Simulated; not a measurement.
# 1T-VClI monolayer in a perpendicular field

Aim: how the 1T-VClI monolayer screens a field along its normal, and what the field does to its bands. A positive field points along +c.

Main program and level: unnamed code; plane-wave DFT, PBEsol-D3(BJ), built-in PAW.

## Step 1: The structure

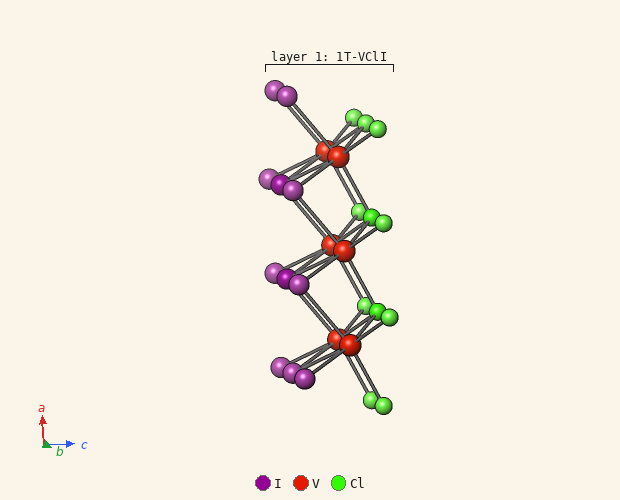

Start, viewed from the side, with the c axis across the page; iodine purple, vanadium red, chlorine green. 2×1×1 cells are drawn. Some periodic images of atoms are drawn too.

The cell holds 3 atoms: 1 I, 1 V and 1 Cl. Cell: a = 3.783 Å, b = 3.783 Å, c = 37.156 Å, α = 90.0°, β = 90.0°, γ = 120.0°. Vacuum lies along c.

## Step 2: Relaxation

The starting cell is a guess, so the in-plane lattice and the atoms are relaxed first, with the slab cut off from its images along the normal.

input.yaml reads:

```yaml
crystal:
  lattice:
    - [3.7825655, 0.0, 0.0]
    - [-1.89128275, 3.2757978145, 0.0]
    - [0.0, 0.0, 37.1555674295]
  atoms:
    - { symbol: I, position: [0.6666666667, 0.3333333333, 0.4588814323] }
    - { symbol: V, position: [0.0, 0.0, 0.5087292635], spin: 1.0 }
    - { symbol: Cl, position: [0.3333333333, 0.6666666667, 0.5411185677] }
  periodic: [true, true, false]
magnetization:
  spin_polarized: true
kpoints:
  mp_grid: { grid: [12, 12, 1] }
hamiltonian:
  xc: pbesol
  dispersion: d3bj
scf:
  occupations: { method: fermi_dirac, width: 0.05 }
  convergence: { dr2_threshold: 1.0e-09 }
relax:
  f_tol: 0.004
  max_steps: 90
  cell: {}
output:
  write_potential: true
  write_density: true
  volumetric_format: npy
```

Command:

```console
$ dft run input.yaml --threads 4 --pin off --max-ram 6144MiB --backend cpu --events-out ev --progress --plain --runs-dir out
```

Numbers of over 12 decimals in the logs are rounded to 6 here.

The log of the run:

```text
Warning: relax.cell: scf.convergence.dr2_threshold = 1e-9 eV is looser than the 1.76006922939e-10 eV advised for a relaxation that steers and ends on the stress (1e-10 eV for each atom of the cell: 3, times the square of relax.cell.stress_2d_tol = 0.05 N/m over 13.1 Å (the atoms' height at the walk's start and 5 Å past either face), 3.830e-2 GPa, over a crystal's default 0.05). What an SCF threshold leaves in a stress goes as its square root, and in the free energy as the threshold itself, and one threshold admits the most on a small cell: [figures from the program's tests cut] Set scf.convergence.dr2_threshold to 1.76006922939e-10 eV or tighter. [rest of the remark cut]
Engine: dft, x86_64-unknown-linux-gnu
Pseudopotentials: kind: paw
Pseudopotential: I, paw, valence charge 17, recommended cutoff 420 eV (normal), I.paw
Pseudopotential: V, paw, valence charge 13, recommended cutoff 420 eV (normal), V.paw
Pseudopotential: Cl, paw, valence charge 7, recommended cutoff 420 eV (normal), Cl.paw
Functional definition: PBEsol
  exchange = pbesol_x
  correlation = pbesol_c
Crystal: 3 atoms, lattice volume = 460.392 Å³
Basis set: ecut = 420 eV, 9005 PW (Γ), exchange–correlation on 54×54×500 points (8 copies of the dense FFT grid, shifted against one another)
Bands: 23, of which v1, the nominal top of the filled ones, is band 19 counted from 1 (18 counted from 0)
Symmetry: 6 space group operations
Space group: P3m1 (ITA 156), of the structure as read, at distance tolerance 7.7e-5 Å
Magnetic group: BNS 156.49 (UNI 1279), of the structure as read, at distance tolerance 7.7e-5 Å
k-points: 19 of 144 (time reversal used)
Non-local potential: I, projectors of the file, l = 0: 2, l = 1: 2, l = 2: 2, l = 3: 2
Non-local potential: V, projectors of the file, l = 0: 3, l = 1: 2, l = 2: 3, l = 3: 1
Non-local potential: Cl, projectors of the file, l = 0: 2, l = 1: 2, l = 2: 2
PAW form: soft (Blöchl's): semilocal exchange-correlation on the pseudo side does not see the compensation charge
PAW frozen core: I, regenerated for the run's functional, and the local potential with it (the file was generated under x = pbe(κ = 0.804, μ = 0.219515), c = pbe(β = 0.066725))
PAW frozen core: V, regenerated for the run's functional, and the local potential with it (the file was generated under x = pbe(κ = 0.804, μ = 0.219515), c = pbe(β = 0.066725))
PAW frozen core: Cl, regenerated for the run's functional, and the local potential with it (the file was generated under x = pbe(κ = 0.804, μ = 0.219515), c = pbe(β = 0.066725))
PAW one-centre angular grid: I, 590 points (default); XC on 64 Gauss nodes
PAW one-centre angular grid: V, 590 points (default); XC on 64 Gauss nodes
PAW one-centre angular grid: Cl, 110 points (default); XC on 64 Gauss nodes
Initial density: superposition of atomic densities (neutral atoms: chi_scale 0, normalization atom)
Starting moments: Σ|m| = 1 μB on 1 of 3 sites
Initial wavefunctions: pseudopotential atomic-orbital guess
Functional: x = pbesol(κ = 0.804, μ = 0.123457), c = pbesol(β = 0.046)
iter 1 solved again at ethr=2.13e-3 eV; its pass at ethr=3.10e-3 eV (dr2=7.89e-1 eV) is discarded
SCF iter   1: F=—  HF=-11379.647693 eV  |F-HF|=—  |Δ(HF+E_count)|=         —  Δρ=9.44e-3 (↑9.44e-3 ↓4.97e-3)  dr2=8.13e-1  dr2_m=8.17e-2  M=1.256 μB ∫|m|=1.263 μB  β_m=0.30  ethr=2.13e-3  ⟨swp⟩=1.1  Hψ=8228  notcnv=0
Mixer restart at iter 1: flushing history
preconditioner: auto → LDOS  [metal: Δε(μ)=0.010 eV  Ē_g=6.772 eV  σ=0.050 eV  W_gap=0.05  n_scr=20 (ndim 8)  ℏωp=7.1 eV  f_vac=0.808  D(μ)=6.80/eV (n_scr^D=18)]
spin=Collinear: LDOS preconditioning applied to the charge; magnetization (m = ρ↑ − ρ↓) channel mixes plain (no charge-response kernel on spin).
SCF iter   2: F=—  HF=-11379.893224 eV  |F-HF|=—  |Δ(HF+E_count)|=   2.46e-1  Δρ=7.18e-3 (↑7.18e-3 ↓4.68e-3)  dr2=2.80e-1  dr2_m=8.31e-2  M=1.393 μB ∫|m|=1.401 μB  β_m=0.58  ethr=2.13e-3  ⟨swp⟩=3.4  Hψ=1259  notcnv=0
SCF iter   3: F=—  HF=-11381.390009 eV  |F-HF|=—  |Δ(HF+E_count)|=         —  Δρ=1.97e-2 (↑1.97e-2 ↓1.85e-2)  dr2=5.13e-2  dr2_m=1.52e0  M=3.000 μB ∫|m|=3.039 μB  β_m=1.00  ethr=7.56e-4  ⟨swp⟩=4.2  Hψ=2019  notcnv=0  κ⁻¹=1.0e0(r=1)
SCF iter   4: F=—  HF=-11380.991051 eV  |F-HF|=—  |Δ(HF+E_count)|=   3.99e-1  Δρ=2.09e-3 (↑1.67e-3 ↓2.09e-3)  dr2=4.93e-2  dr2_m=2.15e-3  M=3.000 μB ∫|m|=3.104 μB  β_m=0.58  ethr=1.35e-4  ⟨swp⟩=4.3  Hψ=2358  notcnv=0  defer=3
SCF iter   5: F=—  HF=-11380.977933 eV  |F-HF|=—  |Δ(HF+E_count)|=   1.31e-2  Δρ=1.85e-3 (↑1.85e-3 ↓9.64e-4)  dr2=4.62e-3  dr2_m=8.04e-3  M=3.000 μB ∫|m|=3.139 μB  β_m=0.53  ethr=1.33e-4  ⟨swp⟩=3.3  Hψ=1950  notcnv=0  defer=3
SCF iter   6: F=—  HF=-11380.978222 eV  |F-HF|=—  |Δ(HF+E_count)|=   2.90e-4  Δρ=7.23e-4 (↑7.23e-4 ↓5.70e-4)  dr2=1.46e-3  dr2_m=1.72e-3  M=3.000 μB ∫|m|=3.141 μB  β_m=0.71  ethr=1.25e-5  ⟨swp⟩=3.8  Hψ=2427  notcnv=0  defer=3
SCF iter   7: F=—  HF=-11380.979569 eV  |F-HF|=—  |Δ(HF+E_count)|=   1.35e-3  Δρ=3.29e-4 (↑3.29e-4 ↓2.99e-4)  dr2=6.94e-3  dr2_m=2.09e-4  M=3.000 μB ∫|m|=3.147 μB  β_m=0.54  ethr=3.94e-6  ⟨swp⟩=3.6  Hψ=2081  notcnv=0  defer=4
SCF iter   8: F=—  HF=-11380.978530 eV  |F-HF|=—  |Δ(HF+E_count)|=   1.04e-3  Δρ=8.00e-5 (↑7.38e-5 ↓8.00e-5)  dr2=1.07e-4  dr2_m=1.28e-5  M=3.000 μB ∫|m|=3.149 μB  β_m=0.48  ethr=3.94e-6  ⟨swp⟩=3.0  Hψ=1890  notcnv=0  defer=10
SCF iter   9: F=—  HF=-11380.978505 eV  |F-HF|=—  |Δ(HF+E_count)|=   2.57e-5  Δρ=4.44e-5 (↑4.00e-5 ↓4.44e-5)  dr2=1.68e-6  dr2_m=7.16e-6  M=3.000 μB ∫|m|=3.149 μB  β_m=0.64  ethr=2.90e-7  ⟨swp⟩=3.2  Hψ=1615  notcnv=0  defer=12
SCF iter  10: F=—  HF=-11380.978517 eV  |F-HF|=—  |Δ(HF+E_count)|=   1.20e-5  Δρ=1.35e-5 (↑1.35e-5 ↓8.14e-6)  dr2=3.17e-7  dr2_m=4.66e-7  M=3.000 μB ∫|m|=3.151 μB  β_m=0.69  ethr=4.54e-9  ⟨swp⟩=4.2  Hψ=2241  notcnv=0  defer=12
SCF iter  11: F=—  HF=-11380.978517 eV  |F-HF|=—  |Δ(HF+E_count)|=   1.70e-7  Δρ=6.85e-6 (↑6.85e-6 ↓4.21e-6)  dr2=1.17e-7  dr2_m=1.16e-7  M=3.000 μB ∫|m|=3.151 μB  β_m=0.69  ethr=8.56e-10  ⟨swp⟩=3.2  Hψ=1599  notcnv=0  defer=12
SCF iter  12: F=—  HF=-11380.978517 eV  |F-HF|=—  |Δ(HF+E_count)|=   1.06e-8  Δρ=7.37e-7 (↑6.11e-7 ↓7.37e-7)  dr2=1.26e-9  dr2_m=1.65e-9  M=3.000 μB ∫|m|=3.151 μB  β_m=0.69  ethr=3.16e-10  ⟨swp⟩=2.6  Hψ=1632  notcnv=0  defer=12
SCF iter  13: F=—  HF=-11380.978517 eV  |F-HF|=—  |Δ(HF+E_count)|=   4.75e-9  Δρ=2.11e-7 (↑2.11e-7 ↓1.38e-7)  dr2=4.42e-10  dr2_m=5.87e-11  M=3.000 μB ∫|m|=3.151 μB  β_m=0.66  ethr=3.41e-12  ⟨swp⟩=4.1  Hψ=2208  notcnv=0  defer=12
[...]
SCF iter  10: F=-11381.054658 eV  HF=-11381.054658 eV  |F-HF|=5.82e-11  |Δ(HF+E_count)|=  5.60e-10  Δρ=7.36e-8 (↑7.36e-8 ↓4.73e-8)  dr2=1.79e-11  dr2_m=1.23e-11  M=3.000 μB ∫|m|=3.142 μB  ethr=1.00e-12  ⟨swp⟩=6.9  Hψ=5620  notcnv=0
SCF 3 converged in 10 iterations: F = -11381.054658 eV  dr2 = 1.79e-11
relax step   3: F+E_penalty+E_count = -11381.05465830 eV  Δ(F+E_penalty+E_count) = -1.209e-2 eV  max|allowed force component| = 7.112e-2 eV/Å  Δτ_max = 0.0530 Å  P = -0.134 N/m  Ω = 456.872 Å³  energy of the carried Pulay correction = +8.127e-5 eV  fix = [c, alpha, beta]  reactions: c -0.000 N/m  (10 SCF iters, accepted)
[...]
relax step   4: F+E_penalty+E_count = -11381.05512404 eV  Δ(F+E_penalty+E_count) = -4.657e-4 eV  max|allowed force component| = 2.128e-2 eV/Å  Δτ_max = 0.0042 Å  P = -0.035 N/m  Ω = 455.783 Å³  energy of the carried Pulay correction = +1.066e-4 eV  fix = [c, alpha, beta]  reactions: c -0.000 N/m  (8 SCF iters, accepted)
[...]
relax step   5: F+E_penalty+E_count = -11381.05518520 eV  Δ(F+E_penalty+E_count) = -6.116e-5 eV  max|allowed force component| = 4.102e-4 eV/Å  Δτ_max = 0.0023 Å  P = +0.000 N/m  Ω = 455.202 Å³  energy of the carried Pulay correction = +1.201e-4 eV  fix = [c, alpha, beta]  reactions: c +0.000 N/m  (8 SCF iters, accepted)
Initial wavefunctions: pseudopotential atomic-orbital guess (no wavefunctions were taken with the density)
iter 1 solved again at ethr=1.11e-6 eV; its pass at ethr=3.10e-3 eV (dr2=4.10e-4 eV) is discarded
SCF iter   1: F=—  HF=-11381.055089 eV  |F-HF|=—  |Δ(HF+E_count)|=         —  Δρ=2.77e-6 (↑1.80e-6 ↓2.77e-6)  dr2=1.48e-8  dr2_m=2.78e-9  M=3.000 μB ∫|m|=3.141 μB  β_m=0.65  ethr=1.11e-6  ⟨swp⟩=4.9  Hψ=10173  notcnv=0
eigensolver tolerance schedule: the retry pair's looser diagonalisation over-reported the residual by 27779.60 of it (diagonalisation noise at an unbounded share of the residual, at the tolerance the schedule requests for it); recorded, not acted on — ethr = c·dr2/N_el stays at c = 1.0e-1
preconditioner: auto → Resta (q_TF=auto, 1.796 Å⁻¹)  ε∞=1.8  [insulator: Δε(μ)=1.012 eV  Ē_g=8.656 eV  σ=0.050 eV  W_gap=1.00  n_scr=20 (ndim 8)  ℏωp=7.6 eV  f_vac=0.817  D(μ)=0.00/eV (n_scr^D=0)  ε∞_Penn≈1.8  vacuum switching on, ρ_ref=5.4e-3 e/Å³]
spin=Collinear: Resta preconditioning applied to the charge; magnetization (m = ρ↑ − ρ↓) channel mixes plain (no charge-response kernel on spin).
SCF iter   2: F=—  HF=-11381.055064 eV  |F-HF|=—  |Δ(HF+E_count)|=   2.48e-5  Δρ=1.10e-6 (↑1.10e-6 ↓1.02e-6)  dr2=8.31e-9  dr2_m=8.35e-10  M=3.000 μB ∫|m|=3.141 μB  β_m=0.49  ethr=3.99e-11  ⟨swp⟩=6.2  Hψ=3314  notcnv=0
SCF iter   3: F=—  HF=-11381.055064 eV  |F-HF|=—  |Δ(HF+E_count)|=   1.33e-9  Δρ=6.10e-7 (↑4.75e-7 ↓6.10e-7)  dr2=1.25e-9  dr2_m=1.76e-10  M=3.000 μB ∫|m|=3.141 μB  β_m=0.56  ethr=2.25e-11  ⟨swp⟩=2.9  Hψ=1598  notcnv=0
SCF iter   4: F=—  HF=-11381.055064 eV  |F-HF|=—  |Δ(HF+E_count)|=   1.26e-9  Δρ=2.14e-7 (↑2.04e-7 ↓2.14e-7)  dr2=1.42e-9  dr2_m=3.19e-11  M=3.000 μB ∫|m|=3.141 μB  β_m=0.50  ethr=3.38e-12  ⟨swp⟩=3.9  Hψ=2025  notcnv=0
SCF iter   5: F=—  HF=-11381.055064 eV  |F-HF|=—  |Δ(HF+E_count)|=  2.36e-10  Δρ=6.98e-8 (↑6.98e-8 ↓6.82e-8)  dr2=2.02e-11  dr2_m=5.55e-12  M=3.000 μB ∫|m|=3.141 μB  β_m=0.55  ethr=3.38e-12  ⟨swp⟩=2.5  Hψ=1178  notcnv=0
SCF iter   6: F=-11381.055064 eV  HF=-11381.055064 eV  |F-HF|=7.82e-11  |Δ(HF+E_count)|=  1.46e-11  Δρ=6.65e-8 (↑6.65e-8 ↓4.07e-8)  dr2=1.11e-10  dr2_m=1.51e-12  M=3.000 μB ∫|m|=3.141 μB  ethr=1.00e-12  ⟨swp⟩=10.9  Hψ=5837  notcnv=0
SCF 6 converged in 6 iterations: F = -11381.055064 eV  dr2 = 1.11e-10
relax step   6: F+E_penalty+E_count = -11381.05506381 eV  Δ(F+E_penalty+E_count) = +1.214e-4 eV  max|allowed force component| = 4.416e-4 eV/Å  Δτ_max = 0.0000 Å  P = +0.001 N/m  Ω = 455.202 Å³  fix = [c, alpha, beta]  reactions: c +0.000 N/m  stress off target by 9.23e-4 N/m on what of the cell is left free  SCF on the basis re-selected at this cell (its energy is not comparable with the rows above)  (6 SCF iters)
basis re-selected at this cell: Δ(F+E_penalty+E_count) = +1.214e-4 eV, ΔP = +0.001 N/m vs the last step (what re-selecting the basis moved, of the pressure what is left beyond the Pulay correction that the steps carried, after the strain that the cell walked since its last selection, with what the two solves' SCF thresholds leave and, on support functions, any second-order correction that the steps lacked; it is no m [...]
WARN: The output density's exchange-correlation potential varies sharply where the density is thin. Do not read a vacuum level from v_tot or v_xc, or from such a field of the output density. On a cell that repeats whose density bears no net charge and no dipole along the vacuum's axis use v_es (v_loc + v_h of the components); under efield.dipole_correction with no amplitude use v_es + v_field, which holds any externa [...]
SCF converged after 6 iterations
Magnetization: 3.0000 μB (20.0000 up, 17.0000 down)
Absolute magnetization: 3.1419 μB (∫|ρ↑−ρ↓|, with the PAW one-centre terms)
Spin contamination: 0.0215 ħ² per cell (⟨S²⟩ above its minimum at these occupations)
Per-site moments (μB) at R_I (Å): [(-0.026125, 1.133682), (2.422151, 1.026373), (0.00698422, 1.026373)]
Free energy (F): -11381.055064 eV
Harris-Foulkes:  -11381.055064 eV  (|F-HF|=7.82e-11)
Internal energy: -11381.055051 eV  (E = F + TS)
E sigma→0 (E₀):  -11381.055058 eV
Entropy (-TS):   -0.000012 eV (-0.004 meV/atom)
Fermi energy:    -3.763098 eV
--- Per-component energies (eV) ---
  E_band       = -1084.236214
  E_kinetic    = 686.326206
  E_local      = -82782.626884  (includes V_loc(G=0)·N_el)
  E_nonlocal   = -96.607318
  E_hartree    = 41070.042028
  E_xc         = -360.919865
  E_vxc        = -412.395823  (∫ρ·V_xc dr)
  E_paw        = -6469.854946  (= ΣΔE_a)
  E_vpaw       = -619.015994  (= ΣTr[D̂ρ^β])
  E_aug_tail   = 0.000346  (compensation charges beyond the density's cutoff)
  E_ewald      = 36572.526614
  E_disp       = -0.581486  (pairwise vdW)
  E_core_change = 0.640253  (= ΣΔE_core)
  E_smearing   = -0.000012  (= −TS)
  E_closure    = 0.000000  (closes the sum)
  Σ components = -11381.055064   (vs F -11381.055064, Δ=0.00e0)
--- Forces (eV/Å), atoms counted from 1 ---
  atom   1  I      0.00000000     0.00000000    -0.00044107
  atom   2  V      0.00000000    -0.00000000     0.00019414
  atom   3  Cl     0.00000000    -0.00000000     0.00024858
  max |Σ_I F_I| component: 1.66e-6 eV/Å
--- 2D stress c σ (N/m, compression-positive) ---
        0.000923       0.000000       0.000000
       -0.000000       0.000923       0.000000
        0.000000       0.000000       0.000000
  P = ½ c Tr σ = 0.0009 N/m
--- Band table (eV; the first three rows and the last of 38) ---
  k-point 0 ↑: bands = [... 15 lower, -6.2916, -6.2916, -5.0303, -5.0303, -4.6559, -2.6577, -2.6577, -1.6828]
  k-point 1 ↑: bands = [... 15 lower, -6.7255, -6.4382, -4.9957, -4.9093, -4.5576, -2.8870, -2.7015, -1.4489]
  k-point 2 ↑: bands = [... 15 lower, -7.3974, -6.7397, -5.0378, -4.6908, -4.4104, -3.1722, -2.7803, -0.9089]
  k-point 18 ↓: bands = [... 15 lower, -8.4102, -7.8219, -2.1694, -2.1673, -2.0443, -1.6943, -1.1779, 0.8392]
  the weakly bound empty levels are not read free of the cell's end (no_gap_told)
--- Relaxed structure (5 steps of the walk, 5 accepted, 1 SCFs on fresh bases) ---
  F+E_penalty+E_count = -11381.05506381 eV   max|allowed force component| = 4.416e-4 eV/Å   (the final SCF, on the basis selected at the relaxed cell)
  cell:  # Å, volume = 455.2021 Å³
    - [3.761186, 0, 0]
    - [-1.880593, 3.257283, 0]
    - [0, 0, 37.1555674295]
  atoms:
    - { symbol: I, position: [0.666667, 0.333333, 0.461787] }
    - { symbol: V, position: [-3.3671070789613052e-19, -6.73421415792261e-19, 0.507125] }
    - { symbol: Cl, position: [0.333333, 0.666667, 0.539817] }
```

Elapsed: 70 s, on 4 threads of Intel Xeon Platinum 8259CL at 2.50GHz (Skylake/Cascade Lake), shared host; peak memory 1.2 GiB; 4.4 min of CPU time.

The steps of the relaxation:

| step | energy less that of the first step (eV) | largest force component (eV/Å) | volume (Å³) |
| --- | --- | --- | --- |
| 1 | 0.0000 | 0.8070 | 460.39 |
| 2 | -0.0641 | 0.3129 | 458.79 |
| 3 | -0.0761 | 0.0711 | 456.87 |
| 4 | -0.0766 | 0.0213 | 455.78 |
| 5 | -0.0767 | 0.0004 | 455.20 |
| 6* | -0.0765 | 0.0004 | 455.20 |

Relaxation steps marked * repeat the geometry before them on a plane-wave basis chosen anew for their cell, so energy and pressure can jump there.

The run keeps the 6 symmetry operations that it works with, so distortions that break them were not tested.

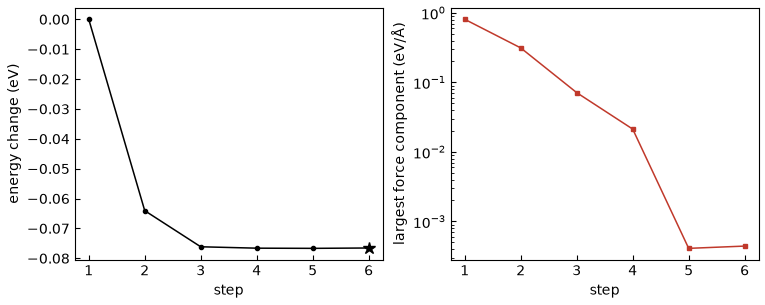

Energy and largest force along the relaxation. Stars mark steps on a basis chosen anew.

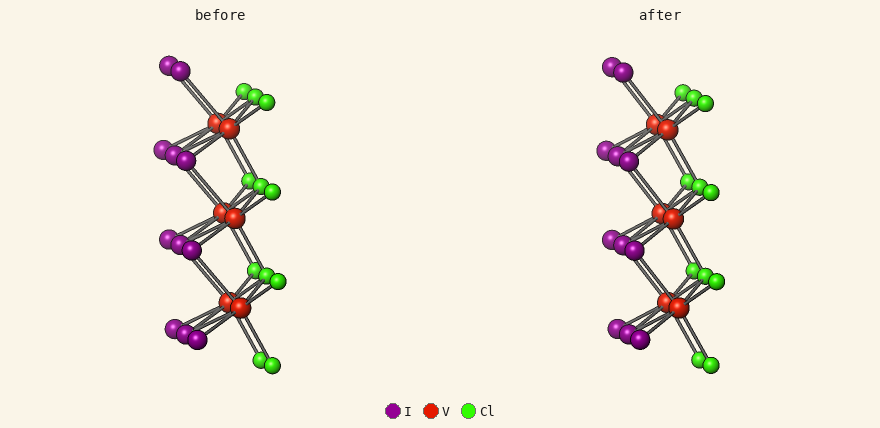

Before and after, at one scale.

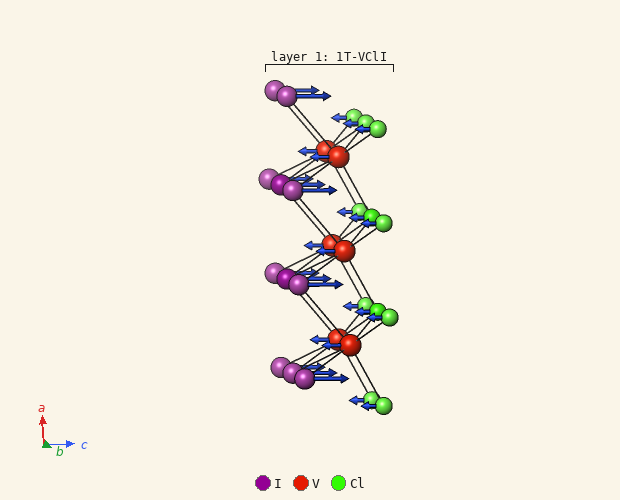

Displacements in the relaxation, exaggerated, measured against the changing cell; the longest in the cell stands for 0.11 Å. 2×1×1 cells are drawn. Some periodic images of atoms are drawn too.

| cell as run | before | after | change |
| --- | --- | --- | --- |
| a (Å) | 3.783 | 3.761 | -0.6 % |
| b (Å) | 3.783 | 3.761 | -0.6 % |

The atoms that moved most (Å, along periodic axes as changes of fractional coordinates times the final cell, across vacuum about the mean position):

| atom | dx | dy | dz | length |
| --- | --- | --- | --- | --- |
| I1 | 0.000 | 0.000 | 0.108 | 0.108 |
| V2 | 0.000 | 0.000 | -0.060 | 0.060 |
| Cl3 | 0.000 | 0.000 | -0.048 | 0.048 |

The relaxed structure:

```xyz
3
Lattice="3.7612 0.0000 0.0000 -1.8806 3.2573 0.0000 0.0000 0.0000 37.1556" Properties=species:S:1:pos:R:3
I     1.8806    1.0858   17.1580
V     0.0000    0.0000   18.8425
Cl    0.0000    2.1715   20.0572
```

This step gave:

```
total moment : 3.000 μB
site moments : -0.02612, 2.422, 0.006984 μB
```

Site moment by atom:

| atom | site moment (μB) |
| --- | --- |
| I1 | -0.03 |
| V2 | 2.42 |
| Cl3 | 0.01 |

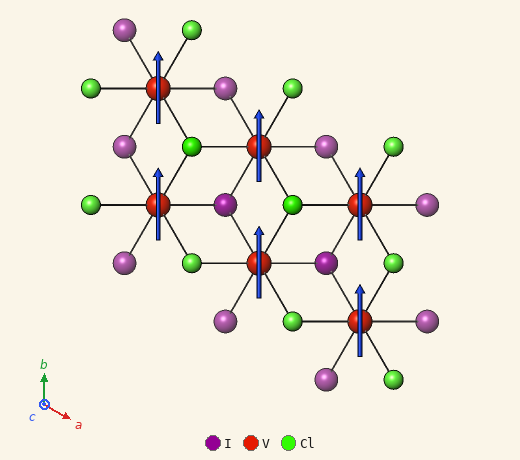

Site moment as arrows, the longest 2.42 μB. Up and down stand for the sign. Arrows give size and sign along the axis of quantisation, drawn up and down the page. 2×1×1 cells are drawn. Some periodic images of atoms are drawn too.

The lattice constant a goes from 3.783 to 3.761 Å.

(Continued in part 2 of 4.)

[Logs are printed without paths, hosts, clocks, repeated set-up lines and the standing remarks that a program may print on its own settings, such as how far it seeks lower states.]

[Hosts, paths, dates, database ids (printed as entryN), source tags and the programs' standing remarks are cut or masked in the printed files.]

[Maps of the electrostatic potential energy from the program leave out the sawtooth potential of an applied field or a dipole correction, so their vacuum need not be flat; planar profiles and work functions include it.]
